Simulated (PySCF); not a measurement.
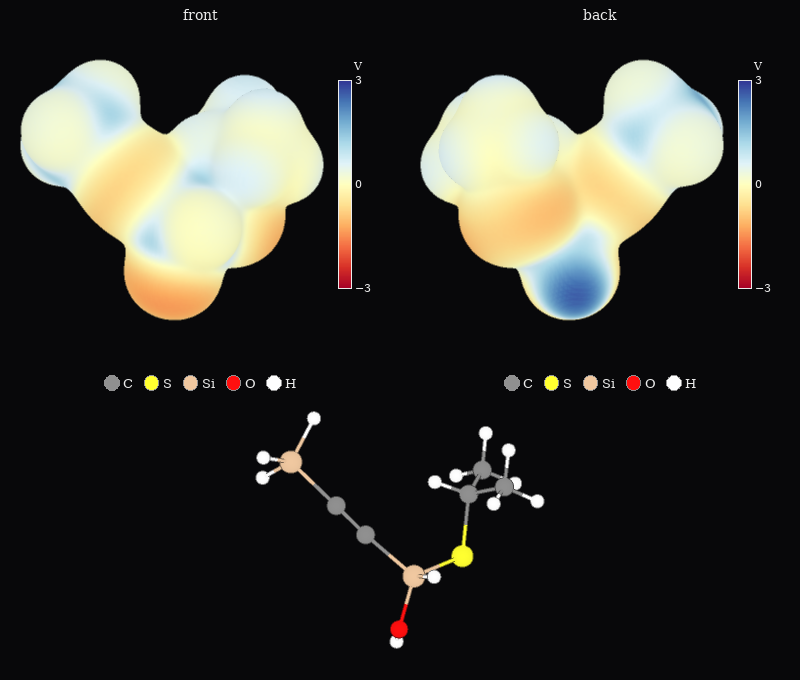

C5H12OSSi2. The electrostatic potential painted on the density surface at 0.002 e/bohr³, seen from the front and from behind; the colour scale runs from red (negative) to blue (positive). The bare structure is drawn below in the same view.

Geometry: GFN2-xTB.

Method: PySCF, PBE0/pcSseg-1, SCF density, gas phase, non-relativistic.

```json
{"atom": "C", "x (Å)": "-2.2137", "y (Å)": "-1.3656", "z (Å)": "0.4985"}
{"atom": "C", "x (Å)": "-1.4574", "y (Å)": "-0.0633", "z (Å)": "0.2948"}
{"atom": "C", "x (Å)": "-2.1437", "y (Å)": "1.1071", "z (Å)": "0.9785"}
{"atom": "S", "x (Å)": "-1.3354", "y (Å)": "0.2580", "z (Å)": "-1.5156"}
{"atom": "Si", "x (Å)": "0.4551", "y (Å)": "1.4529", "z (Å)": "-1.6088"}
{"atom": "O", "x (Å)": "0.8302", "y (Å)": "1.6824", "z (Å)": "-3.1666"}
{"atom": "C", "x (Å)": "1.7274", "y (Å)": "0.4839", "z (Å)": "-0.6736"}
{"atom": "C", "x (Å)": "2.4719", "y (Å)": "-0.2245", "z (Å)": "-0.0317"}
{"atom": "Si", "x (Å)": "3.6214", "y (Å)": "-1.3181", "z (Å)": "0.9210"}
{"atom": "H", "x (Å)": "-2.2889", "y (Å)": "-1.5902", "z (Å)": "1.5609"}
{"atom": "H", "x (Å)": "-3.2160", "y (Å)": "-1.2883", "z (Å)": "0.0829"}
{"atom": "H", "x (Å)": "-1.6980", "y (Å)": "-2.1843", "z (Å)": "0.0027"}
{"atom": "H", "x (Å)": "-0.4315", "y (Å)": "-0.1694", "z (Å)": "0.6575"}
{"atom": "H", "x (Å)": "-1.5760", "y (Å)": "2.0247", "z (Å)": "0.8395"}
{"atom": "H", "x (Å)": "-2.2341", "y (Å)": "0.9139", "z (Å)": "2.0462"}
{"atom": "H", "x (Å)": "-3.1396", "y (Å)": "1.2498", "z (Å)": "0.5639"}
{"atom": "H", "x (Å)": "0.2701", "y (Å)": "2.7959", "z (Å)": "-1.0860"}
{"atom": "H", "x (Å)": "0.6607", "y (Å)": "1.0163", "z (Å)": "-3.8276"}
{"atom": "H", "x (Å)": "4.1028", "y (Å)": "-2.3629", "z (Å)": "0.0148"}
{"atom": "H", "x (Å)": "4.7277", "y (Å)": "-0.4987", "z (Å)": "1.4202"}
{"atom": "H", "x (Å)": "2.8583", "y (Å)": "-1.9028", "z (Å)": "2.0281"}
```

Q: Where is the surface potential most negative and most positive?

A: The most negative region (about −1.3 V, or −30 kcal/mol for a unit charge) lies over O6, the most positive (about +2.5 V, or +58 kcal/mol for a unit charge) over H18. O6 is a likely acceptor of a hydrogen bond.

Time and hardware: the PBE0/pcSseg-1 NMR shielding run behind this (21 atoms in its input) took 2 min of wall time on one thread of Arm Neoverse N1, with a peak memory of 1.1 GiB. The host was shared, so the time is rough.
